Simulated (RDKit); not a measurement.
## SiNH4OF: geometry relaxation

- system: SiNH4OF
- method: MMFF94 (RDKit 2026.09.1)

The geometry comes from this level: GFN2-xTB.

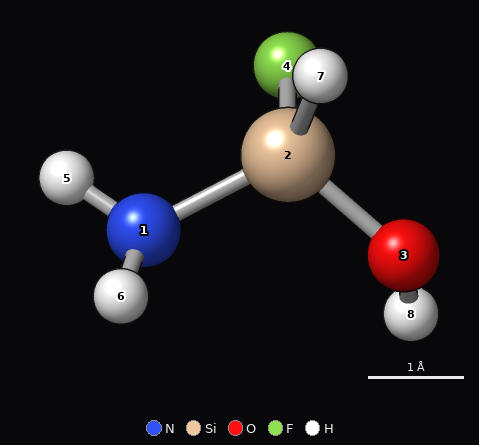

*The structure as given in the input (ball-and-stick view, seen on its broad side; atoms are numbered from 1 in the order of the input).*

Bond lengths as drawn: F–Si 1.61 Å, H–N 1.01 Å, H–O 0.95 Å, H–Si 1.45 Å, N–Si 1.72 Å and O–Si 1.61 Å.

## The input (job.py)
```python
import json
import numpy as np
from rdkit import Chem
from rdkit.Chem import AllChem
from rdkit.Chem import rdDetermineBonds

m = Chem.MolFromXYZFile("mol.xyz")
rdDetermineBonds.DetermineBonds(m, charge=0)
print("perceived SMILES:", Chem.MolToSmiles(Chem.RemoveHs(m)))
symbols = [a.GetSymbol() for a in m.GetAtoms()]
start = m.GetConformer().GetPositions().copy()

props = AllChem.MMFFGetMoleculeProperties(m, mmffVariant="MMFF94")
ff = AllChem.MMFFGetMoleculeForceField(m, props)
e0 = ff.CalcEnergy()
print(f"start   E = {e0:.5f} kcal/mol")
path, flag, n = [], 1, 0
while flag and n < 2000:
    flag = ff.Minimize(maxIts=20, forceTol=0.0001)
    n += 20
    path.append((n, ff.CalcEnergy(), m.GetConformer().GetPositions().tolist()))
    print(f"{n:5d}   E = {path[-1][1]:.5f} kcal/mol")
print("converged" if flag == 0 else "iteration limit reached")
final = m.GetConformer().GetPositions()
for a, p in zip(symbols, final):
    print(f"{a:<2} {p[0]:11.5f} {p[1]:11.5f} {p[2]:11.5f}")
print(f"energy gained {e0 - path[-1][1]:.4f} kcal/mol")
json.dump(dict(symbols=symbols, start=start.tolist(), start_energy=e0, energy=path[-1][1], final=final.tolist(), path=path, success=flag == 0), open("results.json", "w"))
```

## File mol.xyz
```
8

N     -1.074880     0.579620    -0.127930
Si     0.546410     0.013170    -0.150410
O      0.811920    -1.047820     1.033860
F      0.644050    -0.711870    -1.584450
H     -1.434800     1.027570    -0.954320
H     -1.424400     1.039880     0.695180
H      1.662880     0.925330    -0.046360
H      0.268820    -1.825880     1.134420
```

Run on 1 thread of Arm Neoverse V1, 24 GiB of memory available, shared host.

Launch command:
```bash
python job.py
```

## The program's output
```
perceived SMILES: N[Si@@H](O)F
start   E = -93.36301 kcal/mol
   20   E = -102.64394 kcal/mol
   40   E = -102.64547 kcal/mol
converged
N     -1.07657     0.42774    -0.07843
Si     0.54532    -0.00765    -0.18602
O      0.74961    -1.04477     1.06962
F      0.73498    -0.79346    -1.55784
H     -1.30698     0.97694    -0.90089
H     -1.18320     1.04886     0.71741
H      1.38036     1.20144    -0.09005
H      0.15648    -1.80911     1.02618
energy gained 9.2825 kcal/mol
```

## Trajectory as extended XYZ (Å, eV, eV/Å), 2 frames, from step=20 to step=40
```
8
Properties=species:S:1:pos:R:3 step=20 energy=-4.45106
N    -1.0765    0.4279   -0.0775
Si    0.5460   -0.0077   -0.1852
O     0.7507   -1.0458    1.0695
F     0.7347   -0.7932   -1.5575
H    -1.3069    0.9754   -0.9012
H    -1.1819    1.0511    0.7162
H     1.3784    1.2025   -0.0899
H     0.1556   -1.8102    1.0255
8
Properties=species:S:1:pos:R:3 step=40 energy=-4.45113
N    -1.0766    0.4277   -0.0784
Si    0.5453   -0.0076   -0.1860
O     0.7496   -1.0448    1.0696
F     0.7350   -0.7935   -1.5578
H    -1.3070    0.9769   -0.9009
H    -1.1832    1.0489    0.7174
H     1.3804    1.2014   -0.0901
H     0.1565   -1.8091    1.0262
```

## Key numbers

```csv
quantity,value
outcome,converged
total energy,−0.163576 hartree
peak memory,0.074 GiB
```

The RDKit run behind this (8 atoms in its input) needed 0.2 s on one thread of Arm Neoverse V1. The machine was shared with other jobs.
